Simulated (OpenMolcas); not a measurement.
# Energy and gradient calculation, with input and output: AlH2F (part 1 of 2)

System: AlH2F, SMILES [F][AlH2].
Method: MP2/6-31+G*, UHF (OpenMolcas 26.06).

Some settings of this run were made unusual or wrong on purpose. The geometry comes from this level: GFN2-xTB.

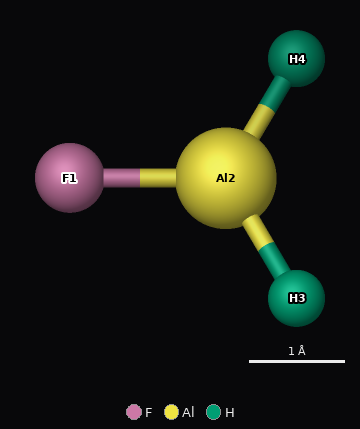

*The structure as given in the input (ball-and-stick view, seen at a tilt; atoms are numbered from 1 in the order of the input). Sticks mark near contacts.*

### The input
```
&GATEWAY
BasLib
$CurrDir
BasisSet
F.6-31pGs....
F1 -0.346380 -0.014980 1.565240 angstrom
End of Basis
BasisSet
Al.6-31pGs....
Al2 0.008310 0.000330 -0.037310 angstrom
End of Basis
BasisSet
H.6-31pGs....
H3 -0.387000 -1.197700 -0.898540 angstrom
H4 0.725070 1.212360 -0.629380 angstrom
End of Basis
&SEWARD
&SCF
UHF
PrOrbitals
1 1
&MBPT2
Frozen
6
Grdt
&ALASKA
```

Launch command:
```bash
export MOLCAS_MEM=1860
pymolcas job.inp > job.log
```

### Output
```
--- Start Module: gateway ---

                                              &GATEWAY

                       available to each process: 1.9 GB of memory, 1 thread

 Basis Set     1 Label: F.6-31PGS....
 Basis set is read from library:.
 basistype.tbl is not found

 Basis Set     2 Label: AL.6-31PGS....
 Basis set is read from library:.
 basistype.tbl is not found

 Basis Set     3 Label: H.6-31PGS....
 Basis set is read from library:.
 basistype.tbl is not found

++    Symmetry information:
      ---------------------

                    Character Table for C1

                             E
                    a        1  x, y, xy, Rz, z, xz, Ry, yz, Rx, I
--

++    Basis set information:
      ----------------------

      Basis set label: F.6-31PGS.........

      Electronic valence basis set:
      ------------------
      Associated Effective Charge   9.000000 au
      Associated Actual Charge      9.000000 au
      Nuclear Model: Point charge

      Shell  nPrim  nBasis  Cartesian Spherical Contaminant
         s      11       4        X
         p       5       3        X
         d       1       1                 X

      Basis set label: AL.6-31PGS.........

      Electronic valence basis set:
      ------------------
      Associated Effective Charge  13.000000 au
      Associated Actual Charge     13.000000 au
      Nuclear Model: Point charge

      Shell  nPrim  nBasis  Cartesian Spherical Contaminant
         s      17       5        X
         p      11       4        X
         d       1       1                 X

      Basis set label: H.6-31PGS.........

      Electronic valence basis set:
      ------------------
      Associated Effective Charge   1.000000 au
      Associated Actual Charge      1.000000 au
      Nuclear Model: Point charge

      Shell  nPrim  nBasis  Cartesian Spherical Contaminant
         s       4       2        X
--

++    Molecular structure info:
      -------------------------

                    ************************************************
                    **** Cartesian Coordinates / bohr, angstrom ****
                    ************************************************

     Center  Label                x              y              z                     x              y              z
        1      F1              -0.654563      -0.028308       2.957875             -0.346380      -0.014980       1.565240
        2      AL2              0.015704       0.000624      -0.070506              0.008310       0.000330      -0.037310
        3      H3              -0.731324      -2.263325      -1.697995             -0.387000      -1.197700      -0.898540
        4      H4               1.370184       2.291028      -1.189356              0.725070       1.212360      -0.629380

                    ***************************************
                    *    InterNuclear Distances / bohr    *
                    ***************************************

               1 F1            2 AL2           3 H3            4 H4
    1 F1       0.000000
    2 AL2      3.101803        0.000000
    3 H3       5.165105        2.886561        0.000000
    4 H4       5.165118        2.886589        5.041546        0.000000

                    *******************************************
                    *    InterNuclear Distances / angstrom    *
                    *******************************************

               1 F1            2 AL2           3 H3            4 H4
    1 F1       0.000000
    2 AL2      1.641404        0.000000
    3 H3       2.733256        1.527502        0.000000
    4 H4       2.733263        1.527517        2.667871        0.000000

                    **************************************
                    *    Valence Bond Angles / degree    *
                    **************************************
                          Atom centers                 Phi
                      3 H3       2 AL2      4 H4       121.68
--

            Nuclear Potential Energy             50.41047938 au

--- Stop Module: gateway /rc=_RC_ALL_IS_WELL_ ---

--- Start Module: seward ---

                                              &SEWARD

                       available to each process: 1.9 GB of memory, 1 thread

               SEWARD will generate:
                  Multipole Moment integrals up to order  2
                  Kinetic Energy integrals
                  Nuclear Attraction integrals (point charge)
                  One-Electron Hamiltonian integrals
                  Velocity integrals
                  Orbital angular momentum around ( -0.2369  -0.0103   1.0706 )
                  Velocity quadrupole around ( -0.2369  -0.0103   1.0706 )
                  Two-Electron Repulsion integrals

                   Integrals are discarded if absolute value <: 1.00E-14
                   Integral cutoff threshold is set to       <: 1.00E-16

            Nuclear Potential Energy             50.41047938 au

      Basis set specifications :
      Symmetry species         a
      Basis functions           44

--- Stop Module: seward /rc=_RC_ALL_IS_WELL_ ---

--- Start Module: scf ---

                                                &SCF

                       available to each process: 1.9 GB of memory, 1 thread

++    Input section:
      --------------

      Header of the integral files:

      Cartesian coordinates in angstrom:
      -----------------------------------------------------
      No.  Label        X            Y            Z
      -----------------------------------------------------
       1   F1        -0.34638000  -0.01498000   1.56524000
       2   AL2        0.00831000   0.00033000  -0.03731000
       3   H3        -0.38700000  -1.19770000  -0.89854000
       4   H4         0.72507000   1.21236000  -0.62938000
      -----------------------------------------------------
      Nuclear repulsion energy =   50.41047938
--

++    Orbital specifications:
      -----------------------

      Symmetry species               1
                                     a
      Frozen orbitals                0
      Occupied orbitals alpha       12
      Occupied orbitals beta        12
      Secondary orbitals alpha      32
      Secondary orbitals beta       32
      Deleted orbitals               0
      Total number of orbitals      44
      Number of basis functions     44
--

      Molecular charge                           0.000

++    Optimization specifications:
      ----------------------------

      SCF Algorithm: Conventional USCF
      D(i)-D(i-1) density differences are used
      Number of density matrices in core                 5
      Maximum number of NDDO SCF iterations            400
      Maximum number of HF SCF iterations              400
      Threshold for SCF energy change             1.00E-09
      Threshold for density matrix                1.00E-04
      Threshold for Fock matrix                   1.50E-04
      Threshold for linear dependence             1.00E-09
      Threshold at which DIIS is turned on        1.50E-01
      Maximum depth in the DIIS procedure                5
      Maximum depth in the BFGS Hessian update          30
      Threshold at which QNR/C2DIIS is turned on  7.50E-02
      Threshold for Norm(delta) (QNR/C2DIIS)      1.00E-03
      All orbitals punched on: UHFORB
--

      Input vectors read from INPORB
      Orbital file label: *Guess orbitals

++ Convergence information
                               UHF SCF        iterations: Energy and convergence statistics

Iter     Tot. SCF        One-elec.       Two-elec.     Energy      Max Dij or  Max Fij      DNorm      TNorm      AccCon     Time
         Energy          Energy          Energy        Change      Delta Norm                                                in Sec.
   1  -342.381979573  -577.930642111   185.138183154   0.00E+00    1.51E-01*   1.67E-01*    6.24E+00   8.60E+01   None         0.
   2  -342.535745725  -576.942474018   183.996248909  -1.54E-01*   9.84E-02*   8.48E-02*    1.41E+00   8.57E+01   EDIIS        0.
   3  -342.555081877  -579.213913623   186.248352363  -1.93E-02*   1.79E-02*   3.96E-02*    4.23E-01   8.63E+01   c2DIIS       0.
   4  -342.568643270  -578.354062799   185.374940146  -1.36E-02*   1.30E-02*   2.00E-03*    8.34E-02   8.61E+01   QNRc2DIIS    0.
   5  -342.568697395  -578.342330216   185.363153437  -5.41E-05*   7.71E-03*   7.08E-04*    2.12E-02   8.61E+01   QNRc2DIIS    0.
   6  -342.568703345  -578.360032090   185.380849361  -5.95E-06*   1.50E-03*   4.20E-04*    1.03E-02   8.61E+01   QNRc2DIIS    0.
   7  -342.568704294  -578.352657089   185.373473412  -9.49E-07*   4.91E-04    7.83E-05     2.07E-03   8.61E+01   QNRc2DIIS    0.
   8  -342.568704343  -578.352551129   185.373367402  -4.90E-08*   7.27E-05    1.05E-05     7.50E-04   8.61E+01   QNRc2DIIS    0.
   9  -342.568704344  -578.352587967   185.373404240  -1.01E-09*   1.15E-05    1.19E-06     9.51E-05   8.61E+01   QNRc2DIIS    0.
  10  -342.568704344  -578.352603984   185.373420256  -2.88E-11    1.58E-06    1.62E-07     2.57E-05   8.61E+01   QNRc2DIIS    0.

       Convergence after  10 Iterations
--

 *****************************************************************************************************************************
 *                                             SCF/KS-DFT Program, Final results                                             *
 *                                                       Final Results                                                       *
 *****************************************************************************************************************************

::    Total SCF energy                               -342.5687043443
      One-electron energy                            -578.3526039839
      Two-electron energy                             185.3734202562
      Nuclear repulsion energy                         50.4104793834
      Kinetic energy (interpolated)                   342.6364270028
      Virial theorem                                    0.9998023483
      Total spin, S(S+1)                               -0.0000000000
      Total spin, S                                    -0.0000000000
      Max non-diagonal density matrix element           0.0000004003
      Max non-diagonal Fock matrix element              0.0000000422

      All orbitals with orbital energies smaller than  E(LUMO)+0.5 are printed

++    Molecular orbitals:
      -------------------

      Title: UHF orbitals (alpha)

      Molecular orbitals for symmetry species 1: a

          Orbital            1         2         3         4         5         6         7         8         9        10
          Energy          -58.4855  -26.2635   -4.9121   -3.2272   -3.2253   -3.2238   -1.5438   -0.6834   -0.6284   -0.6237
          Occ. No.          1.0000    1.0000    1.0000    1.0000    1.0000    1.0000    1.0000    1.0000    1.0000    1.0000

          Orbital           11        12        13        14        15        16        17        18        19        20
          Energy           -0.5391   -0.4471    0.0299    0.0606    0.0651    0.0787    0.1150    0.1537    0.1906    0.2640
          Occ. No.          1.0000    1.0000    0.0000    0.0000    0.0000    0.0000    0.0000    0.0000    0.0000    0.0000

          Orbital           21        22        23        24        25        26        27
          Energy            0.3556    0.3676    0.3717    0.3719    0.4279    0.4770    0.4930
          Occ. No.          0.0000    0.0000    0.0000    0.0000    0.0000    0.0000    0.0000

--

      All orbitals with orbital energies smaller than  E(LUMO)+0.5 are printed

++    Molecular orbitals:
      -------------------

      Title: UHF orbitals (beta)

      Molecular orbitals for symmetry species 1: a

          Orbital            1         2         3         4         5         6         7         8         9        10
          Energy          -58.4855  -26.2635   -4.9121   -3.2272   -3.2253   -3.2238   -1.5438   -0.6834   -0.6284   -0.6237
          Occ. No.          1.0000    1.0000    1.0000    1.0000    1.0000    1.0000    1.0000    1.0000    1.0000    1.0000
```

Time and hardware: the OpenMolcas run behind this (4 atoms in its input) took 3.3 s of wall time on one thread of Arm Neoverse V1. The host was shared with other jobs, which can slow a run.
